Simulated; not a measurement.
# Single-point calculation, with input and output: Ta3O2

Ta3O2 (Pn-3m, 10 atoms in the cell), computed with DFT PBE, scalar-relativistic, plane waves, PAW, no spin polarisation.

The structure was made by swapping elements on the sites of another compound; it need not be a known phase. It belongs to a series of runs on one base structure; here: Mg3P2 type (Pn-3m, No. 224).

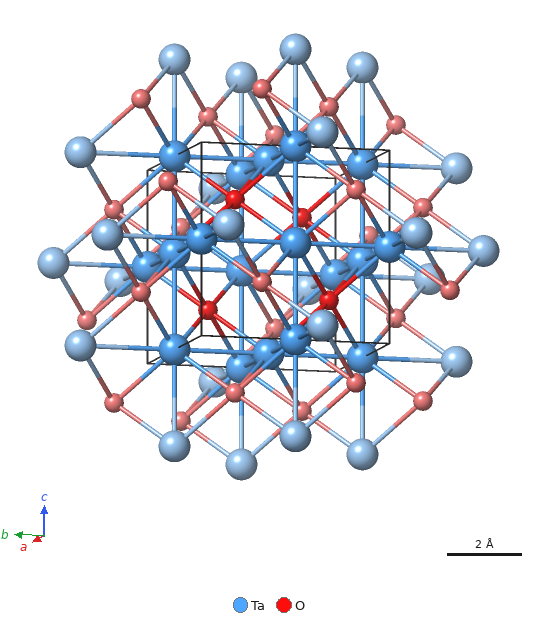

*The input geometry (ball-and-stick view of the cell of the calculation, seen at an oblique angle; neighbours outside the cell are drawn fainter).*

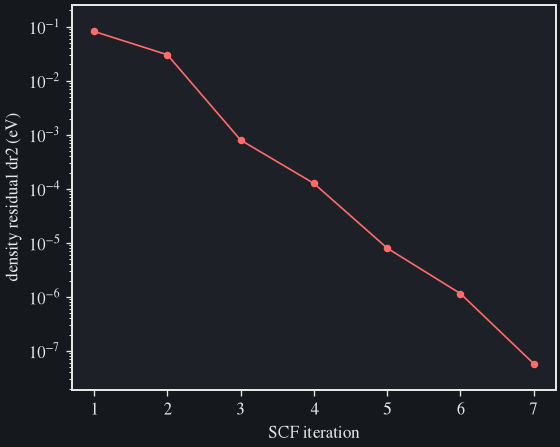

*Convergence of the self-consistent field: density residual dr2 against the SCF iteration.*

The residual falls at every step.

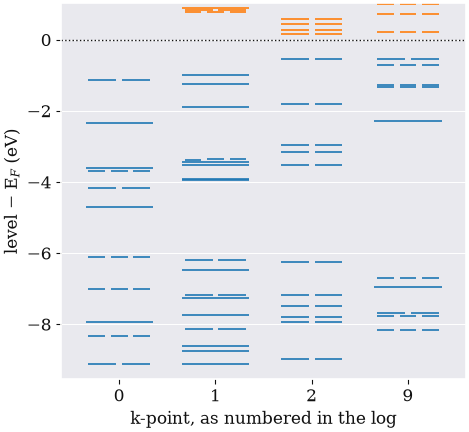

*Kohn–Sham levels near the Fermi level (dotted) at the few k-points that the log prints; levels within 0.02 eV of each other stand side by side.*

The system is metallic on the full mesh.

The input and output of the run follow.

**Input**
```yaml
crystal:
  lattice:
    - [5.306656726, 0.0, 0.0]
    - [0.0, 5.306656726, 0.0]
    - [0.0, 0.0, 5.306656726]
  atoms:
    - { symbol: Ta, position: [0.0, 0.5, 0.5] }
    - { symbol: Ta, position: [0.0, 0.5, 0.0] }
    - { symbol: Ta, position: [0.5, 0.0, 0.5] }
    - { symbol: Ta, position: [0.0, 0.0, 0.5] }
    - { symbol: Ta, position: [0.5, 0.0, 0.0] }
    - { symbol: Ta, position: [0.5, 0.5, 0.0] }
    - { symbol: O, position: [0.25, 0.25, 0.25] }
    - { symbol: O, position: [0.25, 0.75, 0.75] }
    - { symbol: O, position: [0.75, 0.75, 0.25] }
    - { symbol: O, position: [0.75, 0.25, 0.75] }
basis:
  ecutwfc: 420
kpoints:
  mp_grid: { grid: [4, 4, 4] }
hamiltonian:
  xc: pbe
scf:
  occupations: { method: gaussian, width: 0.1 }
  lower_state_search: "off"
output:
  forces: true
  stress: true
  eigenvalues: true
```

Run as:
```bash
dft run input.yaml --threads 1 --pin off --max-ram 2560MiB --backend cpu --events-out ev --progress --plain --runs-dir out
```

**What the program printed**
```
Engine: dft, aarch64-unknown-linux-gnu
Pseudopotentials: kind: paw
Pseudopotential: Ta, paw, valence charge 13, recommended cutoff 420 eV (normal), Ta.paw
Pseudopotential: O, paw, valence charge 6, recommended cutoff 420 eV (normal), O.paw
Functional definition: PBE
  parameter kappa = 0.804
  parameter beta = 0.06672455060314922
  exchange = pbe_x(kappa = kappa, mu = beta*pi^2/3)
  correlation = pbe_c(beta = beta)
Crystal: 10 atoms, lattice volume = 149.439 Å³
Basis set: ecut = 420 eV, 2945 PW (Γ), exchange–correlation on 72×72×72 points (8 copies of the dense FFT grid, shifted against one another)
Bands: 62, of which v1, the nominal top of the filled ones, is band 51 counted from 1 (50 counted from 0)
Symmetry: 48 space group operations
Space group: Pn-3m (ITA 224), of the structure as read, at distance tolerance 5.3e-5 Å
k-points: 10 of 64
Non-local potential: Ta, projectors of the file, l = 0: 3, l = 1: 2, l = 2: 2, l = 3: 1
Non-local potential: O, projectors of the file, l = 0: 2, l = 1: 2, l = 2: 1
PAW form: soft (Blöchl's): semilocal exchange-correlation on the pseudo side does not see the compensation charge
PAW one-centre angular grid: Ta, 590 points (default); XC on 64 Gauss nodes
PAW one-centre angular grid: O, 110 points (default); XC on 64 Gauss nodes
Initial density: superposition of atomic densities (neutral atoms: chi_scale 0, normalization atom), corrected by the library's trained network
Initial wavefunctions: pseudopotential atomic-orbital guess
Functional: x = pbe(κ = 0.804, μ = 0.2195149727645171), c = pbe(β = 0.06672455060314922)
SCF iter   1: F=—  HF=-61854.880789 eV  |F-HF|=—  |Δ(HF+E_count)|=         —  Δρ=8.09e-3  dr2=8.17e-2  ethr=1.77e-3  ⟨swp⟩=5.5  Hψ=2358  notcnv=0
preconditioner: auto → Kerker (q_TF=auto, 2.560 Å⁻¹)  [metal: Δε(μ)=0.034 eV  Ē_g=8.409 eV  σ=0.100 eV  W_gap=0.19  n_scr=32 (ndim 8)  ℏωp=22.3 eV  f_vac=0.003  D(μ)=5.10/eV (n_scr^D=32)]
SCF iter   2: F=—  HF=-61854.875270 eV  |F-HF|=—  |Δ(HF+E_count)|=   5.52e-3  Δρ=4.77e-3  dr2=3.03e-2  ethr=8.01e-5  ⟨swp⟩=1.3  Hψ=723  notcnv=0
SCF iter   3: F=—  HF=-61854.871801 eV  |F-HF|=—  |Δ(HF+E_count)|=   3.47e-3  Δρ=7.24e-4  dr2=7.99e-4  ethr=2.97e-5  ⟨swp⟩=2.0  Hψ=758  notcnv=0
SCF iter   4: F=—  HF=-61854.871750 eV  |F-HF|=—  |Δ(HF+E_count)|=   5.09e-5  Δρ=2.90e-4  dr2=1.26e-4  ethr=7.84e-7  ⟨swp⟩=2.2  Hψ=827  notcnv=0
SCF iter   5: F=—  HF=-61854.871743 eV  |F-HF|=—  |Δ(HF+E_count)|=   6.96e-6  Δρ=6.11e-5  dr2=7.99e-6  ethr=1.23e-7  ⟨swp⟩=2.0  Hψ=734  notcnv=0
SCF iter   6: F=—  HF=-61854.871601 eV  |F-HF|=—  |Δ(HF+E_count)|=   1.42e-4  Δρ=2.22e-5  dr2=1.15e-6  ethr=7.83e-9  ⟨swp⟩=2.1  Hψ=703  notcnv=0
SCF iter   7: F=-61854.871602 eV  HF=-61854.871602 eV  |F-HF|=6.51e-8  |Δ(HF+E_count)|=   3.59e-7  Δρ=6.28e-6  dr2=5.80e-8  ethr=9.80e-11  ⟨swp⟩=10.6  Hψ=2910  notcnv=0
SCF 1 converged in 7 iterations: F = -61854.871602 eV  dr2 = 5.80e-8
  greatest PAW one-centre occupation: 0.999 electrons in one spin orbital (limit 2), on the Ta atom at site 4 (counted from 0), in its partial waves of l = 0
SCF converged after 7 iterations
Free energy (F): -61854.871602 eV
Harris-Foulkes:  -61854.871602 eV  (|F-HF|=6.51e-8)
Internal energy: -61854.848875 eV  (E = F + TS)
E sigma→0 (E₀):  -61854.860238 eV
Entropy (-TS):   -0.022727 eV (-2.273 meV/atom)
Fermi energy:    16.441186 eV
--- Per-component energies (eV) ---
  E_band       = -824.229352
  E_kinetic    = 2907.195988
  E_local      = -5688.202661  (includes V_loc(G=0)·N_el)
  E_nonlocal   = 283.919735
  E_hartree    = 2046.352258
  E_xc         = -1603.598428
  E_vxc        = -1598.167472  (∫ρ·V_xc dr)
  E_paw        = -51012.946032  (= ΣΔE_a)
  E_vpaw       = -821.686454  (= ΣTr[D̂ρ^β])
  E_aug_tail   = 0.010337  (compensation charges beyond the density's cutoff)
  E_ewald      = -8787.580071
  E_smearing   = -0.022727  (= −TS)
  E_closure    = -0.000000  (closes the sum)
  Σ components = -61854.871602   (vs F -61854.871602, Δ=0.00e0)
--- Forces (eV/Å), atoms counted from 1 ---
  atom   1  Ta     0.00000000    -0.00000000     0.00000000
  atom   2  Ta    -0.00000000     0.00000000     0.00000000
  atom   3  Ta    -0.00000000     0.00000000    -0.00000000
  atom   4  Ta    -0.00000000     0.00000000    -0.00000000
  atom   5  Ta     0.00000000     0.00000000    -0.00000000
  atom   6  Ta    -0.00000000    -0.00000000    -0.00000000
  atom   7  O      0.00000000    -0.00000000    -0.00000000
  atom   8  O      0.00000000     0.00000000    -0.00000000
  atom   9  O      0.00000000    -0.00000000     0.00000000
  atom  10  O      0.00000000     0.00000000    -0.00000000
  max |Σ_I F_I| component: 7.95e-19 eV/Å
--- Stress (GPa, compression-positive) ---
        2.045993      -0.000000      -0.000000
       -0.000000       2.045993       0.000000
        0.000000       0.000000       2.045993
  P = ⅓ Tr σ = 2.0460 GPa (20.460 kbar)
--- Band table (eV; the first three rows and the last of 10) ---
  k-point 0: bands = ["-52.5665", "-52.5007", "-52.5007", "-52.3761", "-52.3761", "-52.3168", "-19.8533", "-19.8533", "-19.8533", "-19.7693", "-19.7693", "-19.7693", "-19.1087", "-19.1087", "-19.1087", "-19.0614", "-19.0614", "-19.0614", "-18.2386", "-18.2386", "-18.2386", "-18.2349", "-18.2349", "-18.2349", "-4.9480", "-4.4777", "-4.4777", "-4.4777", "7.3234", "7.3234", "8.1050", "8.1050", "8.1050", "8.5060", "9.4436", "9.4436", "9.4436", "10.3201", "10.3201", "10.3201", "11.7439", "12.2697", "12.2697", "12.7506", "12.7506", "12.7506", "12.8367", "14.0954", "15.2974", "15.2974", "17.6503", "17.6503", "17.6503", "17.6908", "18.1073", "18.1073", "18.1100", "18.1100", "18.1100", "18.2794", "18.2794", "18.2794"]
  k-point 1: bands = ["-52.5543", "-52.5077", "-52.4826", "-52.3945", "-52.3701", "-52.3283", "-19.8401", "-19.8401", "-19.7723", "-19.7723", "-19.6540", "-19.5626", "-19.1210", "-19.1094", "-19.1094", "-19.0702", "-19.0702", "-19.0496", "-18.4824", "-18.4743", "-18.2399", "-18.2399", "-18.2370", "-18.2370", "-4.8658", "-4.5349", "-4.4727", "-4.4727", "7.3296", "7.7029", "7.8159", "8.2970", "8.2970", "8.6983", "9.1767", "9.2760", "9.2760", "9.9777", "10.2479", "10.2479", "12.4830", "12.5191", "12.9217", "13.0166", "13.0686", "13.0743", "13.0743", "14.5580", "15.2007", "15.4619", "17.2139", "17.2139", "17.2187", "17.2759", "17.2759", "17.3322", "17.7795", "17.9441", "17.9604", "18.1436", "18.2570", "18.5457"]
  k-point 2: bands = ["-52.5284", "-52.5284", "-52.4387", "-52.4387", "-52.3519", "-52.3519", "-19.8235", "-19.8235", "-19.7787", "-19.7787", "-19.2363", "-19.2363", "-19.1085", "-19.1085", "-19.0808", "-19.0808", "-19.0409", "-19.0409", "-18.9333", "-18.9333", "-18.2412", "-18.2412", "-18.2392", "-18.2392", "-4.6881", "-4.6881", "-4.4676", "-4.4676", "7.4503", "7.4503", "8.4979", "8.4979", "8.6384", "8.6384", "8.9561", "8.9561", "9.2733", "9.2733", "10.1873", "10.1873", "12.9131", "12.9131", "13.2790", "13.2790", "13.4672", "13.4672", "14.6405", "14.6405", "15.8980", "15.8980", "16.5883", "16.5883", "16.7217", "16.7217", "16.8832", "16.8832", "17.0142", "17.0142", "17.7772", "17.7772", "17.9909", "17.9909"]
  k-point 9: bands = ["-52.4400", "-52.4400", "-52.4400", "-52.4400", "-52.4400", "-52.4400", "-19.2229", "-19.1448", "-19.1122", "-19.1122", "-19.1122", "-19.0782", "-19.0782", "-19.0647", "-19.0647", "-19.0647", "-19.0572", "-19.0572", "-19.0313", "-19.0313", "-19.0313", "-19.0093", "-19.0093", "-19.0093", "-4.5661", "-4.5661", "-4.5661", "-4.5005", "8.2931", "8.2931", "8.2931", "8.6670", "8.6670", "8.6670", "8.7502", "8.7502", "9.4818", "9.7485", "9.7485", "9.7485", "14.1629", "15.1167", "15.1167", "15.1167", "15.1815", "15.1815", "15.1815", "15.7440", "15.7440", "15.7440", "15.9051", "15.9051", "16.6621", "16.6621", "16.6621", "17.1565", "17.1565", "17.1565", "17.4474", "17.4474", "17.4474", "17.5140"]
```

**Key numbers**

```json
{"quantity": "outcome", "value": "converged"}
{"quantity": "space group (tolerance 0.01 Å)", "value": "Pn-3m (224)"}
{"quantity": "electrons treated", "value": "102"}
{"quantity": "free energy", "value": "−61854.8716 eV"}
{"quantity": "Fermi energy", "value": "16.441 eV"}
{"quantity": "gap on the k-point mesh", "value": "none (metallic)"}
{"quantity": "pressure", "value": "2.05 GPa"}
{"quantity": "largest force (length of the vector)", "value": "under 0.001 eV/Å"}
{"quantity": "hardware", "value": "1 thread of Arm Neoverse N1, 60 GiB of memory available, shared host"}
{"quantity": "wall time", "value": "12 s"}
{"quantity": "peak memory", "value": "0.39 GiB"}
```

**Notes**

Spin–orbit coupling is left out, which matters for Ta.
